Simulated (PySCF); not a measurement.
C2H9Si2: geometry relaxation

- system: C2H9Si2, multiplicity 2, SMILES C[SiH]C[SiH3]
- method: PBE0-D3(BJ)/def2-SVP geometry optimisation, gas phase (PySCF 2.14.0)

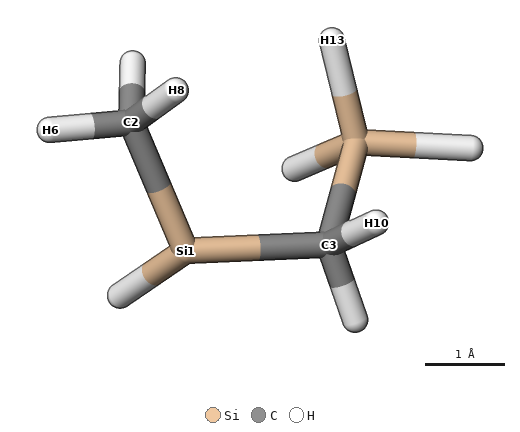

Figure 1. The starting structure (stick view, seen at a tilt; atoms are numbered from 1 in the order of the input). Bond lengths as drawn: C–H 1.06 to 1.10 Å, C–Si 1.88 to 1.94 Å and H–Si 1.42 to 1.48 Å.

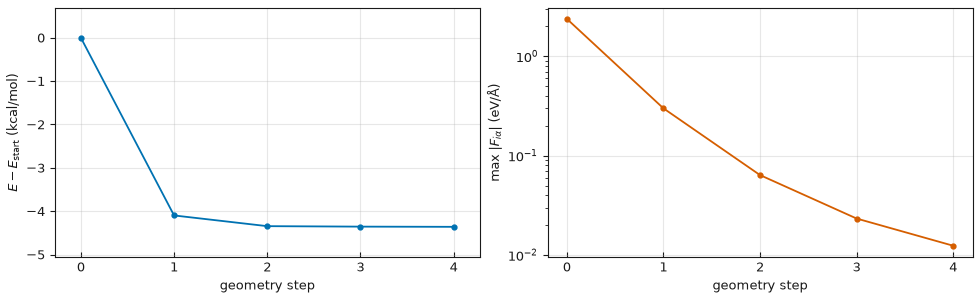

Figure 2. Progress of the relaxation, step by step (steps are counted from 0).

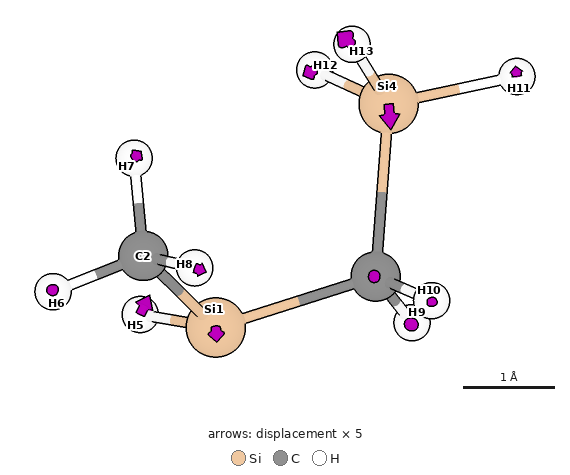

Figure 3. The starting structure with the displacements as pink arrows, magnified 5 times (ball-and-stick view, seen at a tilt). The two geometries are laid on each other by the best rigid fit. Over 4 geometry steps the energy falls by 4.36 kcal/mol. Largest force component: 2.4 eV/Å at the start, 0.012 eV/Å at the end. The atom that moves furthest after the best rigid fit is Si4 (0.061 Å). Largest moves by element: Si 0.061 Å, H 0.056 Å, C 0.024 Å. Among the contacts that change: Si4–H13 1.420 → 1.496 Å, C3–Si4 1.942 → 1.885 Å, Si4–H12 1.445 → 1.496 Å, C3–H9 1.057 → 1.103 Å. Among the angles that change: C3–Si4–H11 107.4° → 111.4°, H12–Si4–H13 111.7° → 108.2°, C3–Si1–H5 111.9° → 109.5°. (Atoms are counted from 1 in the order of the input.)

The input that produced these results follows, with the program's output.

## The input
```
{"job": {"xc": "PBE0", "basis": "def2-SVP", "d3": "d3bj", "grid": 2, "kind": "geom", "shake": 0.01}, "charge": 0, "multiplicity": 2}
Si    -0.731288     1.219996    -0.289107
C      0.601016     1.764661     0.922388
C     -1.159876    -0.615172    -0.176080
Si     0.368687    -1.766926    -0.505623
H     -0.411089     1.627435    -1.677765
H      0.778910     2.844714     0.881564
H      1.553463     1.267014     0.685251
H      0.366186     1.520136     1.944272
H     -1.938944    -0.845156    -0.852999
H     -1.540437    -0.839914     0.833177
H     -0.109901    -3.170084    -0.443312
H      0.894079    -1.478444    -1.820781
H      1.339403    -1.545634     0.506418
```

The first line tells a small driver script what to run in PySCF; the rest is the geometry in Å.

Command:
```bash
OMP_NUM_THREADS=1 python <driver script> task.json out
```

## Output
```
step   0  E = -659.98892408  max force = 0.046395
step   1  E = -659.99545347  max force = 0.005830
step   2  E = -659.99584727  max force = 0.001240
step   3  E = -659.99586455  max force = 0.000453
step   4  E = -659.99587192  max force = 0.000241
optimisation converged
```

## Trajectory as extended XYZ (Å, eV, eV/Å), 5 frames, from step=0 to step=4
```
13
Properties=species:S:1:pos:R:3:forces:R:3 step=0 energy=-17959.21338
Si   -0.7313    1.2200   -0.2891   -0.5273   0.0896   0.4134
C     0.6010    1.7647    0.9224    0.3771  -0.0121  -0.7193
C    -1.1599   -0.6152   -0.1761    2.0041   0.0846   0.9616
Si    0.3687   -1.7669   -0.5056   -2.3857   0.2537  -0.0677
H    -0.4111    1.6274   -1.6778    0.1864  -0.0038  -0.2997
H     0.7789    2.8447    0.8816   -0.0357   0.1799  -0.1184
H     1.5535    1.2670    0.6853    0.1472  -0.0237  -0.0238
H     0.3662    1.5201    1.9443   -0.3293  -0.2648   0.7872
H    -1.9389   -0.8452   -0.8530   -1.1806  -0.3795  -1.1763
H    -1.5404   -0.8399    0.8332    0.0369   0.0125   0.0794
H    -0.1099   -3.1701   -0.4433    0.0905  -0.3008  -0.0285
H     0.8941   -1.4784   -1.8208    0.4645   0.1439  -0.8518
H     1.3394   -1.5456    0.5064    1.1520   0.2203   1.0438
13
Properties=species:S:1:pos:R:3:forces:R:3 step=1 energy=-17959.39106
Si   -0.7604    1.2648   -0.2117    0.2998  -0.1867  -0.1751
C     0.6960    1.6839    0.9105   -0.1099   0.1554   0.1957
C    -1.1533   -0.5835   -0.1352   -0.2757   0.0541  -0.0188
Si    0.2869   -1.7295   -0.5169   -0.0232  -0.0821  -0.0842
H    -0.4010    1.6190   -1.6327   -0.0939   0.0352   0.0590
H     0.9105    2.7631    0.8781    0.0140   0.0029   0.0049
H     1.6117    1.1484    0.6151    0.0092  -0.0511  -0.0747
H     0.4751    1.4179    1.9577    0.0129   0.0085  -0.0439
H    -1.9737   -0.8003   -0.8430    0.0300   0.0059   0.0228
H    -1.5383   -0.8254    0.8709    0.0225  -0.0344   0.0104
H    -0.1160   -3.1736   -0.4818   -0.0352   0.0543  -0.0019
H     0.8649   -1.4393   -1.8625   -0.0230   0.0275  -0.0578
H     1.3627   -1.5353    0.4858    0.1725   0.0103   0.1636
13
Properties=species:S:1:pos:R:3:forces:R:3 step=2 energy=-17959.40177
Si   -0.7292    1.2489   -0.2217    0.0271  -0.0200  -0.0255
C     0.6962    1.7116    0.9246   -0.0230   0.0172   0.0347
C    -1.1483   -0.5929   -0.1355   -0.0638   0.0336   0.0211
Si    0.2845   -1.7512   -0.5249    0.0270  -0.0183  -0.0177
H    -0.3990    1.6233   -1.6402   -0.0037  -0.0119   0.0262
H     0.8918    2.7945    0.8896   -0.0072  -0.0129  -0.0166
H     1.6232    1.1891    0.6355    0.0109  -0.0062  -0.0077
H     0.4686    1.4441    1.9687   -0.0045  -0.0091  -0.0200
H    -1.9724   -0.8025   -0.8397    0.0230   0.0112  -0.0025
H    -1.5285   -0.8341    0.8728    0.0216   0.0044  -0.0026
H    -0.1476   -3.1843   -0.4919   -0.0064  -0.0018  -0.0012
H     0.8454   -1.4590   -1.8801   -0.0117   0.0082  -0.0029
H     1.3804   -1.5775    0.4771    0.0106   0.0056   0.0148
13
Properties=species:S:1:pos:R:3:forces:R:3 step=3 energy=-17959.40224
Si   -0.7252    1.2465   -0.2242   -0.0019   0.0029  -0.0065
C     0.6946    1.7111    0.9260    0.0032   0.0003   0.0090
C    -1.1483   -0.5918   -0.1328   -0.0233  -0.0009   0.0173
Si    0.2849   -1.7505   -0.5261    0.0120  -0.0019  -0.0047
H    -0.3920    1.6151   -1.6416    0.0071  -0.0033  -0.0029
H     0.8904    2.7933    0.8862   -0.0005  -0.0007  -0.0041
H     1.6224    1.1865    0.6413   -0.0006   0.0035   0.0016
H     0.4615    1.4458    1.9688   -0.0019  -0.0040  -0.0027
H    -1.9720   -0.8006   -0.8369    0.0057   0.0010  -0.0040
H    -1.5253   -0.8313    0.8767    0.0099   0.0012   0.0004
H    -0.1482   -3.1834   -0.4928    0.0008  -0.0004  -0.0005
H     0.8375   -1.4547   -1.8840   -0.0043   0.0017   0.0012
H     1.3847   -1.5758    0.4734   -0.0063   0.0007  -0.0041
13
Properties=species:S:1:pos:R:3:forces:R:3 step=4 energy=-17959.40244
Si   -0.7212    1.2448   -0.2272   -0.0097   0.0102  -0.0021
C     0.6931    1.7121    0.9282    0.0064  -0.0059  -0.0050
C    -1.1485   -0.5917   -0.1295    0.0031  -0.0124   0.0078
Si    0.2840   -1.7504   -0.5287   -0.0017   0.0073  -0.0005
H    -0.3811    1.6054   -1.6447    0.0094  -0.0010  -0.0068
H     0.8900    2.7938    0.8839    0.0008   0.0034   0.0035
H     1.6220    1.1854    0.6506   -0.0024   0.0033   0.0027
H     0.4534    1.4506    1.9703   -0.0002   0.0009   0.0048
H    -1.9727   -0.8007   -0.8326   -0.0058  -0.0016   0.0000
H    -1.5216   -0.8292    0.8817    0.0017  -0.0002   0.0009
H    -0.1481   -3.1836   -0.4938    0.0027  -0.0006   0.0001
H     0.8276   -1.4524   -1.8896    0.0009  -0.0020   0.0008
H     1.3882   -1.5742    0.4657   -0.0051  -0.0015  -0.0063
```

## Key numbers

| quantity | value |
| --- | --- |
| outcome | converged |
| total energy | −659.995872 hartree |
| ⟨S²⟩ | 0.752 |
| dipole moment | 0.70 D |
| point group | C1 |
| hardware | 1 CPU thread, shared host |
| wall time | 43 s |
| peak memory | 0.59 GiB |

Hardware: one thread of Arm Neoverse V1. The machine was shared with other jobs.
